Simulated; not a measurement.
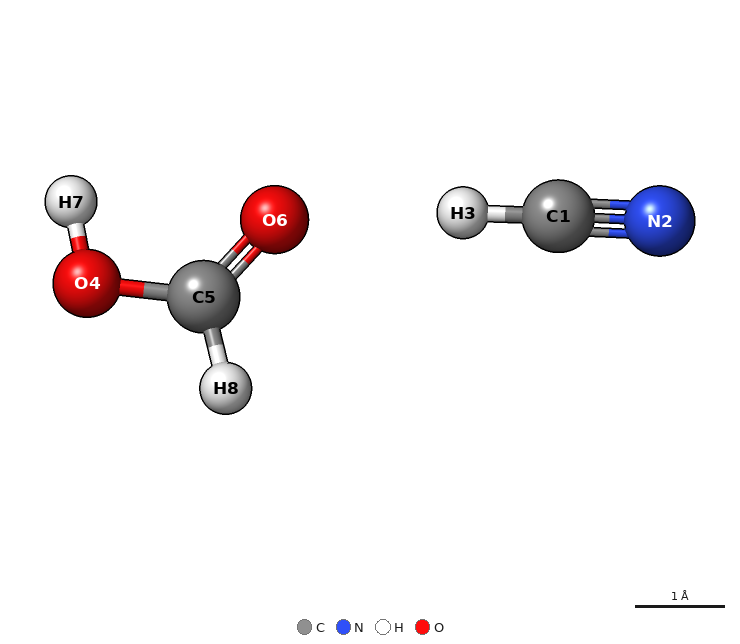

The picture comes from a calculation with the program.

The atoms are numbered. Geometry: a pair of rigid molecules at a changed separation.

Give the bond lengths.

| bond | length (Å) | order |
| --- | --- | --- |
| C1–N2 | 1.146 | triple |
| C1–H3 | 1.078 | single |
| O4–C5 | 1.325 | single |
| O4–H7 | 0.970 | single |
| C5–O6 | 1.200 | double |
| C5–H8 | 1.098 | single |

The PBE-D4/def2-TZVPPD run behind this (8 atoms in its input) took 0.8 s of wall time on 4 threads of AMD EPYC 9R45. The host was shared, so the time is rough. The program was a development build.
